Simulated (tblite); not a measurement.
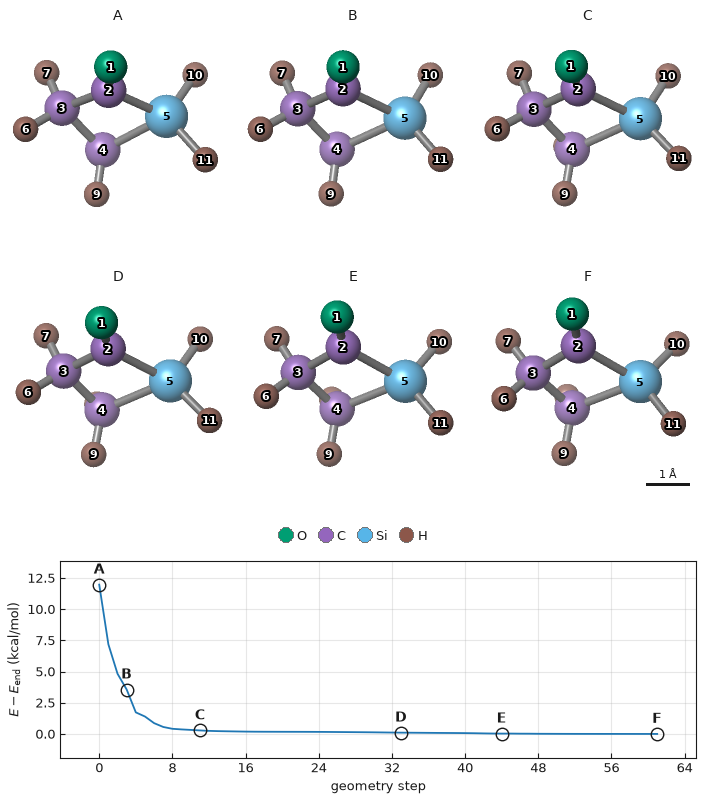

Frames of a relaxation of C₃H₆OSi, marked on the history of the run. The picture is a ball-and-stick view, seen from a free direction.

Method: tblite 0.8.0, GFN2-xTB geometry optimisation, gas phase. 

Q: Describe the path.

A: Over 61 geometry steps the energy falls by 12.0 kcal/mol. The atom that moves furthest after the best rigid fit is the O atom (0.44 Å). By element the largest moves are O 0.44 Å, H 0.36 Å, C 0.14 Å, Si 0.14 Å. Among the contacts that change: C–Si 1.793 → 1.939 Å, C–Si 1.877 → 1.922 Å, H–Si 1.498 → 1.460 Å, C–C 1.578 → 1.543 Å. Among the angles between lasting bonds that change: O–C–Si 128.0° → 137.8°, O–C–C 137.1° → 128.8°, C–C–C 93.5° → 99.1°. The run took 0.4 s on 1 thread of Arm Neoverse N1, on a shared host. From step 0 to 3: the Si atom moves most (0.10 Å), energy −8.41 kcal/mol. From step 3 to 11: the O atom moves most (0.16 Å), energy −3.28 kcal/mol. From step 11 to 33: the O atom moves most (0.13 Å), energy −0.18 kcal/mol. From step 33 to 44: the O atom moves most (0.16 Å), energy −0.08 kcal/mol. From step 44 to 61: an H atom moves most (0.11 Å), energy −0.03 kcal/mol.
